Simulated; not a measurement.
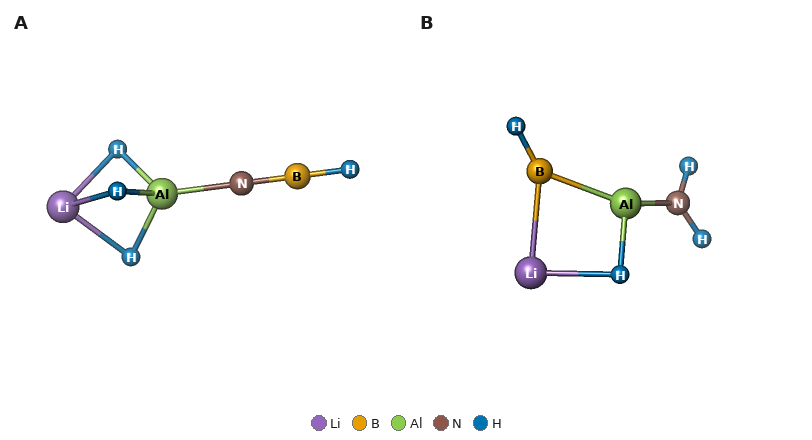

2 stationary structures of one formula. Geometries: PBE0-D4/def2-TZVP. Electronic energies: r2SCAN-D4/def2-TZVPP, without zero-point energy. No frequency run is at hand to confirm each as a minimum. Each is one conformer, not always the lowest.

> Which structure is the most stable?

A is lowest (C3v); B lies 2.929 eV above it (C1).

Give E(B) − E(A) in eV at these levels too: PBE0-D4/def2-TZVPP; r2SCAN-D4/def2-TZVPP; ωB97M-V/def2-TZVPP; B3LYP-D4/def2-TZVPP; PBE-D4/def2-TZVPP; RHF-CCSD(T) (frozen core)/def2-TZVPP.

```json
{"level": "PBE0-D4/def2-TZVPP", "E(B) − E(A) (eV)": "+2.776"}
{"level": "r2SCAN-D4/def2-TZVPP", "E(B) − E(A) (eV)": "+2.929"}
{"level": "ωB97M-V/def2-TZVPP", "E(B) − E(A) (eV)": "+2.992"}
{"level": "B3LYP-D4/def2-TZVPP", "E(B) − E(A) (eV)": "+2.984"}
{"level": "PBE-D4/def2-TZVPP", "E(B) − E(A) (eV)": "+2.733"}
{"level": "RHF-CCSD(T) (frozen core)/def2-TZVPP", "E(B) − E(A) (eV)": "+2.906"}
```

Time and hardware: 12 timed runs behind this (inputs of 8 atoms) took 1.6 to 30 s of wall time each (median 2.6 s), on 2 threads of Arm Neoverse V2. The hosts were shared, and the program was a development build.
